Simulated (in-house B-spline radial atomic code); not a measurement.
Am⁴⁹⁺ (Z = 95, 46 electrons) in the configuration [Kr] 4d10. Level of theory: non-relativistic CAM-B3LYP, spin-polarised, spherical density, exact exchange averaged over the configuration, point nucleus, basis-set limit. Computed with an in-house B-spline radial code.

Wanted: the number of electrons inside radius r (solid) and the radial density 4πr²ρ (dashed).

The count levels off at 46 electrons. Half of them lie within 0.155 bohr, 90 % within 0.382 bohr and 99 % within 0.536 bohr. The radial density has minima at 0.020, 0.082 and 0.22 bohr, where the count stands at 1.9, 11.7 and 29.2; these part the shells that the density resolves.

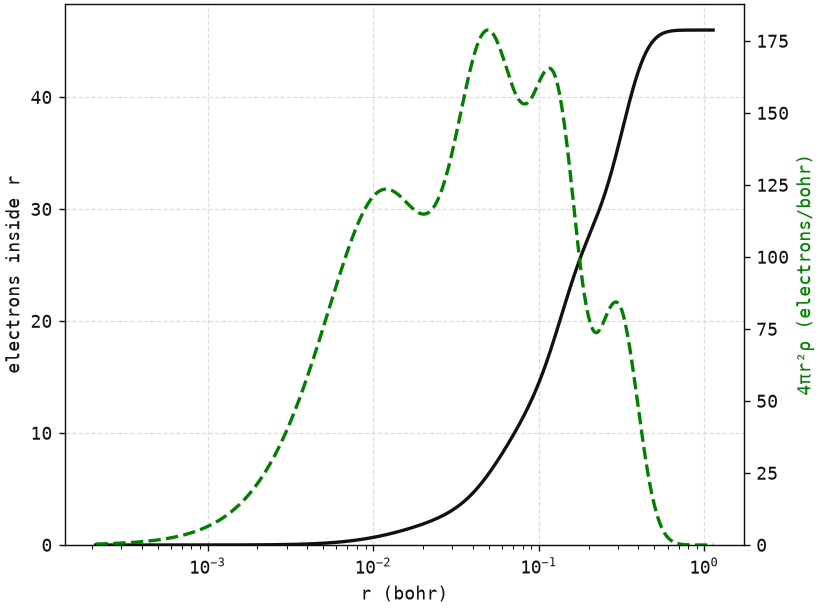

Timing: the run behind this took 0.57 s on one thread (processor not recorded).
